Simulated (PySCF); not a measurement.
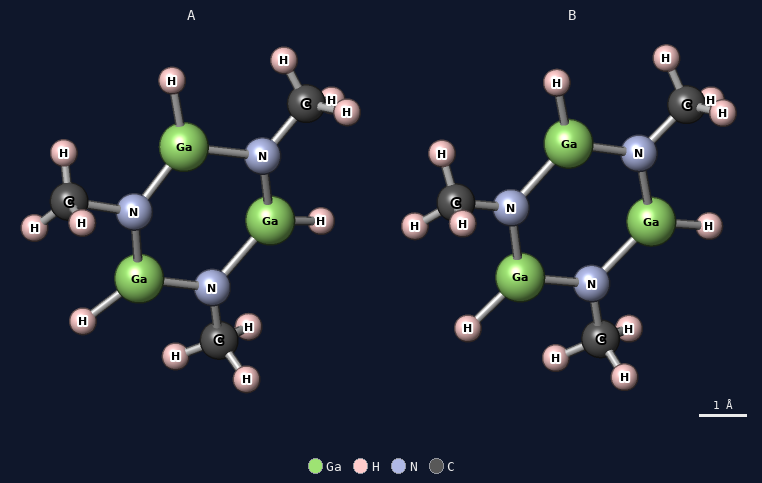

Two geometries of C3H12Ga3N3, drawn at one scale. One is the start of a relaxation, the other its converged end. The picture is a ball-and-stick view, seen at a tilt.

All numbers below come from PySCF 2.14.0, density-fitted response routines, PBE0-D3(BJ)/def2-SVP geometry optimisation, gas phase. 

Which geometry has the lower energy?

Answer. Structure B is the relaxed one. The start comes from GFN2-xTB. Its atoms were then displaced at random by about 0.03 Å. An H atom moves most after the best rigid fit: 0.27 Å. By element the largest moves are H 0.27 Å, N 0.18 Å, C 0.14 Å, Ga 0.10 Å. Among the contacts that change: C–N 1.614 → 1.457 Å, Ga–N 1.940 → 1.838 Å, Ga–N 1.750 → 1.838 Å, C–H 1.175 → 1.106 Å. Bond angles that change, for instance: N–C–H 99.0° → 112.7°, H–C–H 118.3° → 106.5°, N–C–H 104.7° → 112.0°. After 8 geometry steps the energy has fallen by 23.4 kcal/mol. Cost: 5.8 min on 2 threads of Intel(R) Xeon(R) Platinum 8259CL CPU @ 2.50GHz (shared host).
